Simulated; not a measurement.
# Emission and its phonon sideband, S = 50.2

A model of a colour centre with displaced harmonic modes; the modes are chosen for illustration and stand for no material. The left panel shows six vibrations and how strongly an electronic transition excites each, the right one the spectrum that follows at 300 K. The transition without any vibration lies at 5.162 eV (dashed).

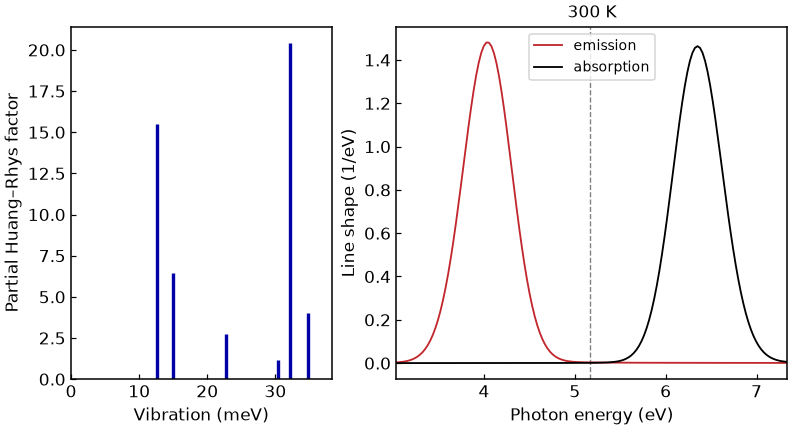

The Huang–Rhys factors add up to 50.25, the mean number of quanta that the transition leaves behind at low temperature. The mode at 32.1 meV carries the largest part of the relaxation energy, which is 1.18 eV in all. At absolute zero the zero-phonon line has a share exp(−50.25) = 1.5 × 10⁻²² of the line shape, before the factor of the photon energy that emission and absorption add, so the spectrum is all sideband. Emission peaks at 4.026 eV and absorption at 6.350 eV, on either side of the zero-phonon line.

Unless a measurement is named, the values are calculated.

Cost of the run (sum-sidebands (post-processing)): 0.28 s of wall time on 1 thread of Arm Neoverse N1, shared host.
